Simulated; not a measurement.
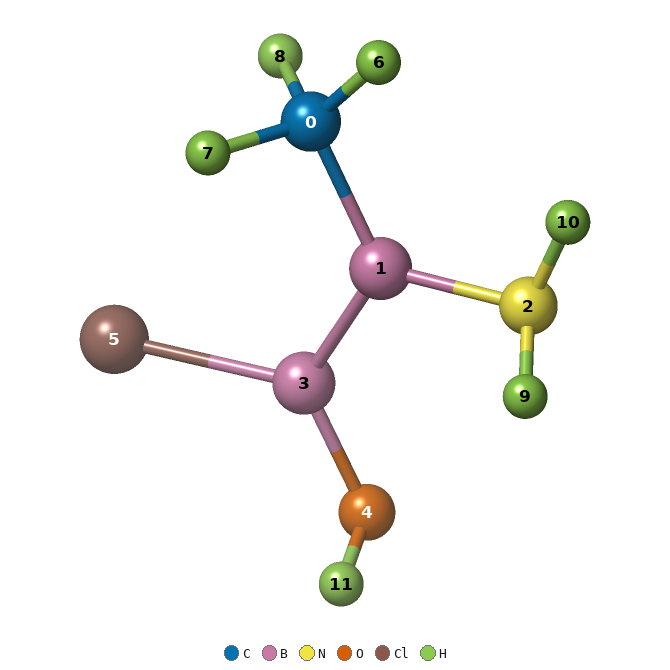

Starting geometry of the run. Atoms are numbered from 0, in the order of the input.

Input file:

```yaml
crystal:
  periodic: [false, false, false]
  atoms:
    - {symbol: C, position_ang: [-0.802300, -1.270100, 0.709300]}
    - {symbol: B, position_ang: [0.168600, -0.140700, 0.135200]}
    - {symbol: N, position_ang: [1.595600, -0.499200, -0.155400]}
    - {symbol: B, position_ang: [-0.267100, 1.434800, -0.130700]}
    - {symbol: O, position_ang: [0.601800, 2.419100, -0.637800]}
    - {symbol: Cl, position_ang: [-2.088700, 1.922100, 0.215800]}
    - {symbol: H, position_ang: [-0.323100, -2.204400, 0.829600]}
    - {symbol: H, position_ang: [-1.655400, -1.324900, -0.021000]}
    - {symbol: H, position_ang: [-1.240400, -0.874200, 1.722000]}
    - {symbol: H, position_ang: [1.782900, -0.394400, -1.146300]}
    - {symbol: H, position_ang: [1.762300, -1.510400, 0.102900]}
    - {symbol: H, position_ang: [0.542800, 2.386900, -1.589800]}
basis:
  gaussian: {orbitals: def2-SVP}
hamiltonian: {xc: pbe, dispersion: d4}
relax: {f_tol: 0.03, max_steps: 200}
```

Output (its end):

```
mean field -18529.83486590 eV, -680.9588713486 hartree, gradient 2.1e-5 eV, S^2 0.000000; 1 other end points of the search recorded, 0 dependent functions left out
the calculation of the forces begins
reference -18529.83490268 eV, -680.9588727003 hartree; 27, 27 occupied and 91, 91 virtual orbitals, 1324 factors
Total energy: -18530.08551842 eV, -680.9680826589 hartree
Atom 0 at    -0.839738    -1.282496     0.797662 Å, force    -0.000194     0.002368    -0.001652 eV/Å
Atom 1 at     0.148576    -0.297367     0.054381 Å, force     0.003100    -0.023069     0.000926 eV/Å
Atom 2 at     1.445192    -0.700872    -0.303044 Å, force     0.004064     0.004973     0.001350 eV/Å
Atom 3 at    -0.266823     1.317479    -0.376247 Å, force     0.003762     0.018794     0.002200 eV/Å
Atom 4 at     0.645450     2.125586    -0.987789 Å, force    -0.004534    -0.002888    -0.005047 eV/Å
Atom 5 at    -1.896952     2.012553    -0.047188 Å, force    -0.000748    -0.000249    -0.001575 eV/Å
Atom 6 at    -0.423410    -2.288536     1.015228 Å, force    -0.000535     0.001173    -0.001348 eV/Å
Atom 7 at    -1.768553    -1.413780     0.200437 Å, force    -0.000202     0.000505     0.000442 eV/Å
Atom 8 at    -1.180942    -0.833745     1.756037 Å, force     0.000603    -0.000679     0.000606 eV/Å
Atom 9 at     2.099225    -0.079014    -0.782047 Å, force    -0.003940    -0.002338     0.000702 eV/Å
Atom 10 at     1.826719    -1.630331    -0.111607 Å, force    -0.001442     0.002527     0.000894 eV/Å
Atom 11 at     0.288254     3.015123    -1.182022 Å, force     0.000066    -0.001115     0.002503 eV/Å
Dipole moment:     0.417988    -0.004786    -0.157755 e Å
```

The run behind this (12 atoms in its input) took 25 s of wall time on 4 threads (processor not recorded). The program was a development build.
